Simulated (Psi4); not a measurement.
Single-point calculation of BH2O

BH2O, multiplicity 2, SMILES [BH]O, computed with B3LYP/def2-SVP, UKS (Psi4 1.11).

The geometry comes from this level: PBE0-D4/def2-TZVP.

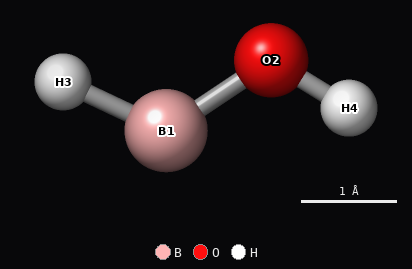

**Figure 1.** The structure as given in the input (ball-and-stick view, seen on its broad side; atoms are numbered from 1 in the order of the input). Bond lengths as drawn: B–H 1.20 Å, B–O 1.33 Å and H–O 0.96 Å.

Summary

| quantity | value |
| --- | --- |
| outcome | converged |
| total energy | −101.162552 hartree |
| basis functions | 38 |
| ⟨S²⟩ | 0.751 |
| dipole moment | 1.61 D |
| hardware | 1 thread of Intel Xeon @ 2.50GHz (Skylake/Cascade Lake), 189 GiB of memory available, shared host |
| wall time | 31 s |
| peak memory | 0.85 GiB |

Input file (input.dat)
```
memory 1600 MB

molecule mol {
  0 2
  B     -0.01152733    -0.91746203     0.73378065
  O      0.22620022     1.02895587    -0.84773114
  H     -2.01104654    -1.95095325     1.02101903
  H      1.90125345     1.72569790    -0.94542998
  units au
  symmetry c1
}

set {
  basis def2-SVP
  reference uks
  puream true
  scf_type pk
  dft_radial_points 150
  dft_spherical_points 974
  maxiter 100
}

energy_value, wavefunction = energy('b3lyp', return_wfn=True)
print_variables()
```

Launched with:
```bash
psi4 -i input.dat -o output.dat -n 1
```

What the program printed
```
Psi4 1.11 release

   => Loading Basis Set <=

    Name: DEF2-SVP
    Role: ORBITAL
    Keyword: BASIS

         ---------------------------------------------------------
                                   SCF
                              UKS Reference
                        1 Threads,   1525 MiB Core
         ---------------------------------------------------------

  ==> Geometry <==

    Molecular point group: c1
    Full point group: C1

    Geometry (in Bohr), charge = 0, multiplicity = 2:

       Center              X                  Y                   Z               Mass
    ------------   -----------------  -----------------  -----------------  -----------------
         B           -0.128016241917    -1.128711206988     0.920025158214    11.009305360000
         O            0.109711308083     0.817706693012    -0.661486631786    15.994914619570
         H           -2.127535451917    -2.162202426988     1.207263538214     1.007825032230
         H            1.784764538083     1.514448723012    -0.759185471786     1.007825032230

  Running in c1 symmetry.

  Rotational constants: A =     11.74720  B =      1.13303  C =      1.03336 [cm^-1]
  Rotational constants: A = 352172.12623  B =  33967.32487  C =  30979.33925 [MHz]
  Nuclear repulsion =   25.941696505943401

  Charge       = 0
  Multiplicity = 2
  Electrons    = 15
  Nalpha       = 8
  Nbeta        = 7

  ==> Algorithm <==

  SCF Algorithm Type is PK.
  DIIS enabled.
  MOM disabled.
  Fractional occupation disabled.
  Guess Type is SAD.
  Energy threshold   = 1.00e-06
  Density threshold  = 1.00e-06
  Integral threshold = 1.00e-12

  ==> Primary Basis <==

  Basis Set: DEF2-SVP
    Blend: DEF2-SVP
    Number of shells: 18
    Number of basis functions: 38
    Number of Cartesian functions: 40
    Spherical Harmonics?: true
    Max angular momentum: 2

  ==> DFT Potential <==

   => LibXC <=

    Version 7.1.2

   => Composite Functional: B3LYP <=

    B3LYP Hyb-GGA Exchange-Correlation Functional

    Deriv               =              1
    GGA                 =           TRUE
    Meta                =          FALSE

    Exchange Hybrid     =           TRUE
    MP2 Hybrid          =          FALSE

   => Exchange Functionals <=

    0.0800   Slater exchange
    0.7200         Becke 88

   => Exact (HF) Exchange <=

    0.2000               HF

   => Correlation Functionals <=

    0.1900   Vosko, Wilk & Nusair (VWN5_RPA)
    0.8100   Lee, Yang & Parr

   => LibXC Density Thresholds  <==

    XC_HYB_GGA_XC_B3LYP:  1.00E-15

   => Molecular Quadrature <=

    Radial Scheme          =       TREUTLER
    Pruning Scheme         =           NONE
    Nuclear Scheme         =       TREUTLER

    Blocking Scheme        =         OCTREE
    BS radius alpha        =              1
    Pruning alpha          =              1
    Radial Points          =            150
    Spherical Points       =            974
    Total Points           =         560134
    Total Blocks           =           3933
    Max Points             =            256
    Max Functions          =             38
    Weights Tolerance      =       1.00E-15

  ==> Integral Setup <==

  Using in-core PK algorithm.
   Calculation information:
      Number of atoms:                   4
      Number of AO shells:              18
      Number of primitives:             34
      Number of atomic orbitals:        40
      Number of basis functions:        38

      Integral cutoff                 1.00e-12
      Number of threads:                 1

  Performing in-core PK
  Using 549822 doubles for integral storage.
  We computed 14706 shell quartets total.
  Whereas there are 14706 unique shell quartets.

  ==> DiskJK: Disk-Based J/K Matrices <==

    J tasked:                  Yes
    K tasked:                  Yes
    wK tasked:                  No
    Memory [MiB]:              560
    Schwarz Cutoff:          1E-12

  Cached 100.0% of DFT collocation blocks in 0.570 [GiB].

  Minimum eigenvalue in the overlap matrix is 2.3181891030E-02.
  Reciprocal condition number of the overlap matrix is 5.6356586851E-03.
    Using symmetric orthogonalization.

  ==> Pre-Iterations <==

  SCF Guess: Superposition of Atomic Densities via on-the-fly atomic UHF (no occupation information).

   -------------------------
    Irrep   Nso     Nmo
   -------------------------
     A         38      38
   -------------------------
    Total      38      38
   -------------------------

  ==> Iterations <==

                        Total Energy        Delta E     RMS |[F,P]|

   @UKS iter SAD:  -100.68755490308193   -1.00688e+02   0.00000e+00
   @UKS iter   1:  -101.02996895713220   -3.42414e-01   1.51379e-02 ADIIS/DIIS
   @UKS iter   2:  -100.78678268364632    2.43186e-01   2.56638e-02 ADIIS/DIIS
   @UKS iter   3:  -101.15839657601009   -3.71614e-01   2.10571e-03 ADIIS/DIIS
   @UKS iter   4:  -101.16240604070833   -4.00946e-03   4.17621e-04 ADIIS/DIIS
   @UKS iter   5:  -101.16254970928657   -1.43669e-04   5.31957e-05 DIIS
   @UKS iter   6:  -101.16255232973867   -2.62045e-06   6.92306e-06 DIIS
   @UKS iter   7:  -101.16255242881694   -9.90783e-08   2.56187e-06 DIIS
   @UKS iter   8:  -101.16255244012935   -1.13124e-08   7.82845e-07 DIIS
  Energy and wave function converged.

  ==> Post-Iterations <==

   Electrons on quadrature grid:
      Nalpha   =    7.9999999977 ; deviation = -2.322e-09
      Nbeta    =    6.9999999977 ; deviation = -2.291e-09
      Ntotal   =   14.9999999954 ; deviation = -4.613e-09

   @Spin Contamination Metric:   1.428517689E-03
   @S^2 Expected:                7.500000000E-01
   @S^2 Observed:                7.514285177E-01
   @S   Expected:                5.000000000E-01
   @S   Observed:                5.000000000E-01

    Orbital Energies [Eh]
    ---------------------

    Alpha Occupied:

       1A    -19.181890     2A     -6.798809     3A     -1.044341
       4A     -0.593623     5A     -0.438614     6A     -0.412500
       7A     -0.390656     8A     -0.191278

    Alpha Virtual:

       9A     -0.020767    10A      0.041456    11A      0.161739
      12A      0.184216    13A      0.221768    14A      0.284716
      15A      0.306593    16A      0.512224    17A      0.543489
      18A      0.681381    19A      0.916224    20A      0.928944
      21A      0.945676    22A      0.968633    23A      1.094135
      24A      1.126286    25A      1.247155    26A      1.353382
      27A      1.472840    28A      1.514941    29A      1.671578
      30A      1.772364    31A      1.947114    32A      2.202651
      33A      2.479115    34A      2.849033    35A      2.958461
      36A      3.095533    37A      3.291307    38A      3.652793

    Beta Occupied:

       1A    -19.180069     2A     -6.788327     3A     -1.039383
       4A     -0.588006     5A     -0.419207     6A     -0.392596
       7A     -0.389246

    Beta Virtual:

       8A     -0.049664     9A     -0.001465    10A      0.043950
      11A      0.167007    12A      0.199024    13A      0.235928
      14A      0.317181    15A      0.330865    16A      0.527284
      17A      0.555733    18A      0.699200    19A      0.926371
      20A      0.934463    21A      0.980046    22A      1.000258
      23A      1.118727    24A      1.134176    25A      1.265675
      26A      1.369403    27A      1.479359    28A      1.530898
      29A      1.688789    30A      1.788104    31A      1.972458
      32A      2.207883    33A      2.495136    34A      2.855209
      35A      2.959600    36A      3.107427    37A      3.296874
      38A      3.657478

    Final Occupation by Irrep:
              A
    DOCC [     7 ]
    SOCC [     1 ]
    NA   [     8 ]
    NB   [     7 ]

  @UKS Final Energy:  -101.16255244012935

   => Energetics <=

    Nuclear Repulsion Energy =             25.9416965059434013
    One-Electron Energy =                -188.5889581398018890
    Two-Electron Energy =                  72.2919041563988003
    DFT Exchange-Correlation Energy =     -10.8071949626696693
    Empirical Dispersion Energy =           0.0000000000000000
    VV10 Nonlocal Energy =                  0.0000000000000000
    Total Energy =                       -101.1625524401293461

  UHF NO Occupations:
  HONO-2 :    6  A 1.9997528
  HONO-1 :    7  A 1.9996042
  HONO-0 :    8  A 1.0000000
  LUNO+0 :    9  A 0.0003958
  LUNO+1 :   10  A 0.0002472
  LUNO+2 :   11  A 0.0000471
  LUNO+3 :   12  A 0.0000214

Computation Completed

Properties will be evaluated at   0.000000,   0.000000,   0.000000 [a0]

Properties computed using the SCF density matrix

 Multipole Moments:

 ------------------------------------------------------------------------------------
     Multipole            Electronic (a.u.)      Nuclear  (a.u.)        Total (a.u.)
 ------------------------------------------------------------------------------------

 L = 1.  Multiply by 2.5417464519 to convert [e a0] to [Debye]
 Dipole X            :          0.5637940           -0.1051617            0.4586323
 Dipole Y            :          0.1408104            0.2503438            0.3911542
 Dipole Z            :          0.0468932           -0.2436892           -0.1967960
 Magnitude           :                                                    0.6340930

 ------------------------------------------------------------------------------------

	total time  =         28 seconds =       0.47 minutes

  Variable Map:
  ----------------------------------------------------------------------------
  "CURRENT ENERGY"              =>    -101.162552440129
  "CURRENT REFERENCE ENERGY"    =>    -101.162552440129
  "DD SOLVATION ENERGY"         =>       0.000000000000
  "DFT FUNCTIONAL TOTAL ENERGY" =>    -101.162552440129
  "DFT TOTAL ENERGY"            =>    -101.162552440129
  "DFT VV10 ENERGY"             =>       0.000000000000
  "DFT XC ENERGY"               =>     -10.807194962670
  "GRID ELECTRONS ALPHA"        =>       7.999999997678
  "GRID ELECTRONS BETA"         =>       6.999999997709
  "GRID ELECTRONS TOTAL"        =>      14.999999995387
  "NUCLEAR REPULSION ENERGY"    =>      25.941696505943
  "ONE-ELECTRON ENERGY"         =>    -188.588958139802
  "PCM POLARIZATION ENERGY"     =>       0.000000000000
  "PE ENERGY"                   =>       0.000000000000
  "SCF ITERATION ENERGY"        =>    -101.162552440129
  "SCF ITERATIONS"              =>       8.000000000000
  "SCF TOTAL ENERGY"            =>    -101.162552440129
  "TWO-ELECTRON ENERGY"         =>      72.291904156399
  "XC GRID RADIAL POINTS"       =>     150.000000000000
  "XC GRID SPHERICAL POINTS"    =>     974.000000000000
  "XC GRID TOTAL POINTS"        =>  560134.000000000000

  Array Variable Map:
  ----------------------------------------------------------------------------
  "CURRENT DIPOLE"              =>       0.458632322764 ... -0.196795989555 1 by 3
  "SCF DIPOLE"                  =>       0.458632322764 ... -0.196795989555 1 by 3
  "SCF TOTAL ENERGIES"          =>    -100.687554903082 ... -101.162552440129 1 by 9

    Psi4 run time: 0:00:28.61
```
